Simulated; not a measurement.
## Nudged elastic band, with input and output: AlNH5ClO2 (part 2 of 2)

Continued. System: AlNH5ClO2. Method: RKS PBE-D4/cc-pVDZ. It belongs to a series of runs on one base structure; here: band between the two ends.

Geometry of the input (Å):
```
Al -0.1289  0.1009  0.4281
O  -0.4719  -0.5301  2.0346
H  0.0424  -1.3092  2.3102
Cl 1.7133  -0.6446  -0.4781
O  -1.4481  0.5637  -0.6387
H  -2.0144  -0.1339  -1.0104
N  0.3614  2.0402  0.8251
H  1.3302  2.2647  0.5563
H  -0.2697  2.6558  0.2901
H  0.2510  2.2606  1.8255
```

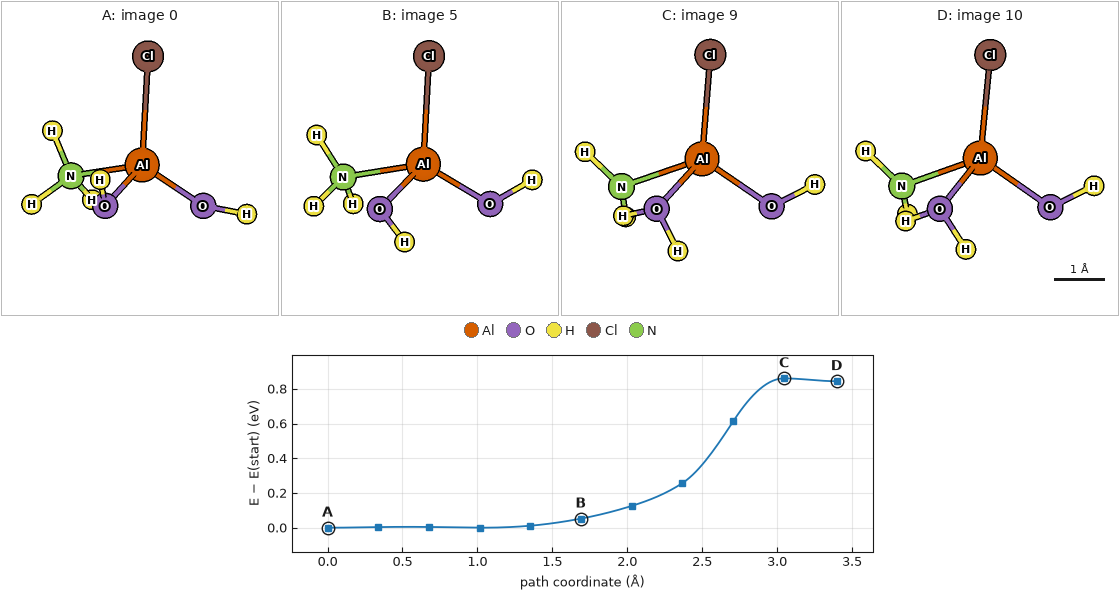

Figure 1. Images of the last band (counted from 0; ball-and-stick, seen at a tilt) above the energy along the path; the line is a cubic interpolation that uses the forces. The highest image is number 9, 0.860 eV above the start and 0.016 eV above the end (the climbing image); the end lies 0.844 eV above the start. The path is 3.40 Å long. The band converged in 28 iterations.

```
Total energy: -24775.56929858 eV, -910.4853782387 hartree
Atom 0 at     0.048087     0.305877     0.093794 Å, force    -0.000029     0.000032     0.000035 eV/Å
Atom 1 at     0.105876    -0.052086     2.019539 Å, force     0.000006     0.000021    -0.000014 eV/Å
Atom 2 at    -0.756682    -0.280522     2.421268 Å, force     0.000011    -0.000004     0.000015 eV/Å
Atom 3 at     1.658207    -0.694107    -0.923270 Å, force     0.000016    -0.000002    -0.000003 eV/Å
Atom 4 at    -1.618588     0.110897    -0.399580 Å, force     0.000015    -0.000017    -0.000003 eV/Å
Atom 5 at    -1.814817    -0.440566    -1.176054 Å, force    -0.000003     0.000010    -0.000006 eV/Å
Atom 6 at     0.423556     2.032113     0.817702 Å, force    -0.000033    -0.000015    -0.000026 eV/Å
Atom 7 at     1.360263     2.438110     0.697618 Å, force     0.000009    -0.000005    -0.000008 eV/Å
Atom 8 at    -0.259865     2.780508     0.644451 Å, force     0.000027     0.000012     0.000006 eV/Å
Atom 9 at     0.219461     1.067777     1.947334 Å, force    -0.000019    -0.000031     0.000005 eV/Å
Dipole moment:    -0.334791     0.380205     0.331101 e Å
this run last wrote the band of iteration 28 to [file]
```

**The last band as extended XYZ (Å, eV, eV/Å)**
```
10
Properties=species:S:1:pos:R:3:forces:R:3 image=0 energy=-24776.42909
Al   -0.1289    0.1009    0.4281    0.0122   0.0029   0.0007
O    -0.4719   -0.5301    2.0346    0.0007  -0.0035   0.0073
H     0.0424   -1.3092    2.3102   -0.0012   0.0030  -0.0026
Cl    1.7133   -0.6446   -0.4781   -0.0105   0.0074   0.0036
O    -1.4481    0.5637   -0.6387   -0.0029   0.0013  -0.0051
H    -2.0144   -0.1339   -1.0104    0.0031   0.0006  -0.0011
N     0.3614    2.0402    0.8251   -0.0007  -0.0095   0.0001
H     1.3302    2.2647    0.5563    0.0000  -0.0037  -0.0012
H    -0.2697    2.6558    0.2901   -0.0027   0.0005   0.0004
H     0.2510    2.2606    1.8255    0.0020   0.0010  -0.0020
10
Properties=species:S:1:pos:R:3:forces:R:3 image=1 energy=-24776.42564
Al   -0.1246    0.1090    0.4386    0.0002   0.0008  -0.0003
O    -0.3593   -0.4216    2.1005   -0.0055  -0.0029  -0.0013
H    -0.0972   -1.3296    2.3297    0.0067  -0.0013  -0.0015
Cl    1.6583   -0.6675   -0.5514    0.0018  -0.0015   0.0044
O    -1.4811    0.5273   -0.6012    0.0019   0.0035  -0.0032
H    -1.8988   -0.1723   -1.1317   -0.0047   0.0004   0.0040
N     0.3572    2.0427    0.8357   -0.0010   0.0016  -0.0005
H     1.2995    2.2853    0.4975    0.0002   0.0000   0.0002
H    -0.3174    2.6718    0.3751    0.0015  -0.0018  -0.0009
H     0.3289    2.2229    1.8500   -0.0011   0.0012  -0.0009
10
Properties=species:S:1:pos:R:3:forces:R:3 image=2 energy=-24776.42498
Al   -0.1229    0.1078    0.4455    0.0015  -0.0020  -0.0002
O    -0.2313   -0.3579    2.1391    0.0038   0.0015  -0.0006
H    -0.2676   -1.3032    2.3636   -0.0045   0.0010   0.0019
Cl    1.6020   -0.6468   -0.6574   -0.0014   0.0006  -0.0027
O    -1.5547    0.4442   -0.5212   -0.0074   0.0025   0.0027
H    -1.7840   -0.1734   -1.2362    0.0071  -0.0034  -0.0036
N     0.3682    2.0380    0.8444   -0.0015   0.0029  -0.0060
H     1.3020    2.2835    0.4854   -0.0024  -0.0004   0.0000
H    -0.3147    2.6806    0.4166    0.0032  -0.0033   0.0032
H     0.3685    2.1952    1.8632    0.0016   0.0007   0.0053
10
Properties=species:S:1:pos:R:3:forces:R:3 image=3 energy=-24776.42911
Al   -0.1384    0.0976    0.4537   -0.0017  -0.0017   0.0002
O    -0.1843   -0.3331    2.1583    0.0037   0.0064  -0.0050
H    -0.4320   -1.2410    2.4028   -0.0049  -0.0035   0.0031
Cl    1.5608   -0.5994   -0.7278   -0.0003   0.0031  -0.0001
O    -1.6322    0.3108   -0.4523    0.0022   0.0024   0.0053
H    -1.6638   -0.1026   -1.3327   -0.0009  -0.0038  -0.0038
N     0.3926    2.0253    0.8477    0.0063  -0.0042  -0.0021
H     1.3088    2.2638    0.4415   -0.0019   0.0021   0.0011
H    -0.3000    2.6946    0.4823   -0.0022   0.0012  -0.0006
H     0.4540    2.1520    1.8693   -0.0003  -0.0020   0.0017
10
Properties=species:S:1:pos:R:3:forces:R:3 image=4 energy=-24776.41786
Al   -0.1032    0.0968    0.4060   -0.0005   0.0081   0.0095
O    -0.0994   -0.3337    2.1139   -0.0208   0.0037   0.0091
H    -0.6178   -1.1050    2.3983    0.0213  -0.0503   0.0022
Cl    1.5807   -0.5354   -0.8286   -0.0106  -0.0020   0.0178
O    -1.6416    0.2542   -0.4322    0.0094  -0.0036   0.0004
H    -1.7024   -0.1802   -1.3013    0.0012   0.0247  -0.0103
N     0.4211    2.0166    0.8578    0.0429  -0.0021  -0.0403
H     1.3389    2.3043    0.4876   -0.0345  -0.0233  -0.0077
H    -0.2775    2.7086    0.5536   -0.0182   0.0136  -0.0205
H     0.4667    2.0418    1.8877    0.0099   0.0312   0.0398
10
Properties=species:S:1:pos:R:3:forces:R:3 image=5 energy=-24776.37690
Al   -0.0640    0.0926    0.3472   -0.0149  -0.0012   0.0303
O    -0.0153   -0.3408    2.0598   -0.0302  -0.0078   0.0265
H    -0.7260   -0.9069    2.4042    0.0170  -0.1060  -0.0039
Cl    1.6072   -0.5292   -0.8988   -0.0120   0.0138   0.0241
O    -1.6349    0.2245   -0.4290    0.0013   0.0101   0.0049
H    -1.7603   -0.2602   -1.2634    0.0174   0.0345  -0.0122
N     0.4328    2.0101    0.8592    0.0049  -0.0076   0.0196
H     1.3564    2.3515    0.5598   -0.0004  -0.0169  -0.0473
H    -0.2711    2.7204    0.6153   -0.0042  -0.0028  -0.0344
H     0.4407    1.9062    1.8884    0.0211   0.0838  -0.0075
10
Properties=species:S:1:pos:R:3:forces:R:3 image=6 energy=-24776.30379
Al   -0.0321    0.0898    0.2920   -0.0221  -0.0227   0.0534
O     0.0531   -0.3060    2.0230   -0.0303  -0.0592   0.0295
H    -0.7522   -0.6738    2.4246   -0.0060  -0.1548   0.0058
Cl    1.6289   -0.5681   -0.9361   -0.0117   0.0315   0.0255
O    -1.6294    0.1832   -0.4291   -0.0005   0.0272   0.0035
H    -1.8030   -0.3520   -1.2227    0.0210   0.0347  -0.0180
N     0.4279    2.0096    0.8443    0.0071  -0.0052  -0.0019
H     1.3578    2.3944    0.6320    0.0017  -0.0162  -0.0772
H    -0.2803    2.7333    0.6635   -0.0015  -0.0001  -0.0557
H     0.3948    1.7577    1.8513    0.0424   0.1648   0.0351
10
Properties=species:S:1:pos:R:3:forces:R:3 image=7 energy=-24776.17228
Al   -0.0071    0.1153    0.2285   -0.0495  -0.1679   0.1340
O     0.0878   -0.2270    1.9925   -0.0475  -0.1858   0.0176
H    -0.7496   -0.4755    2.4211   -0.0245  -0.2136   0.0106
Cl    1.6407   -0.6183   -0.9610   -0.0142   0.0517   0.0146
O    -1.6307    0.1544   -0.4275   -0.0081   0.0424  -0.0359
H    -1.8299   -0.4002   -1.2010    0.0116   0.0348  -0.0304
N     0.4271    2.0060    0.8466    0.0110   0.0010  -0.0489
H     1.3627    2.4108    0.7196    0.0230  -0.0114  -0.0393
H    -0.2802    2.7410    0.7214   -0.0078  -0.0078  -0.0015
H     0.3448    1.5615    1.8024    0.1061   0.4565  -0.0208
10
Properties=species:S:1:pos:R:3:forces:R:3 image=8 energy=-24775.81664
Al    0.0236    0.2050    0.1575   -0.0917  -0.4462   0.2840
O     0.1019   -0.1142    1.9922   -0.0658  -0.2244  -0.0870
H    -0.7456   -0.3405    2.4185   -0.0144  -0.1924  -0.0013
Cl    1.6530   -0.6635   -0.9497    0.0027   0.0630  -0.0229
O    -1.6271    0.1280   -0.4120   -0.0229   0.0649  -0.0755
H    -1.8265   -0.4288   -1.1833   -0.0101   0.0166  -0.0456
N     0.4221    2.0050    0.8650    0.0038  -0.1130   0.1748
H     1.3566    2.4160    0.7354    0.0033  -0.1083   0.1491
H    -0.2729    2.7483    0.7052   -0.0305  -0.1339   0.1918
H     0.2804    1.3127    1.8139    0.2256   1.0736  -0.5672
10
Properties=species:S:1:pos:R:3:forces:R:3 image=9 energy=-24775.56925
Al    0.0481    0.3059    0.0938    0.0000   0.0000   0.0000
O     0.1059   -0.0521    2.0195    0.0000   0.0000   0.0000
H    -0.7567   -0.2805    2.4213    0.0000   0.0000   0.0000
Cl    1.6582   -0.6941   -0.9233    0.0000   0.0000   0.0000
O    -1.6186    0.1109   -0.3996    0.0000   0.0000   0.0000
H    -1.8148   -0.4406   -1.1761    0.0000   0.0000   0.0000
N     0.4236    2.0321    0.8177    0.0000   0.0000   0.0000
H     1.3603    2.4381    0.6976    0.0000   0.0000   0.0000
H    -0.2599    2.7805    0.6445    0.0000   0.0000   0.0000
H     0.2195    1.0678    1.9473    0.0000   0.0000   0.0000
10
Properties=species:S:1:pos:R:3:forces:R:3 image=10 energy=-24775.58558
Al    0.0787    0.3952    0.0697   -0.0018   0.0026   0.0093
O     0.0883   -0.0946    2.0296   -0.0193   0.0094   0.0041
H    -0.8190   -0.3237    2.3234    0.0110  -0.0048  -0.0030
Cl    1.6584   -0.6968   -0.9043    0.0006  -0.0002   0.0007
O    -1.6031    0.1262   -0.3444    0.0140  -0.0143  -0.0121
H    -1.8030   -0.4854   -1.0741   -0.0107   0.0096   0.0071
N     0.4387    2.0927    0.7643   -0.0165   0.0088  -0.0005
H     1.3796    2.4854    0.6350    0.0076   0.0011  -0.0033
H    -0.2277    2.8387    0.5251    0.0072  -0.0061   0.0036
H     0.1747    0.9303    2.1184    0.0078  -0.0059  -0.0060
```

**Summary**

| quantity | value |
| --- | --- |
| outcome | converged |
| highest image above the start | 0.860 eV |
| highest image above the end | 0.016 eV |
| hardware | 2 threads of Intel Xeon (Sapphire Rapids), 32 GiB of memory available, shared host |
| wall time | 6.3 min (CPU time 12 min) |
| peak memory | 0.18 GiB |

**Notes**

Whether the highest image is a saddle point, and of what order, was not checked.
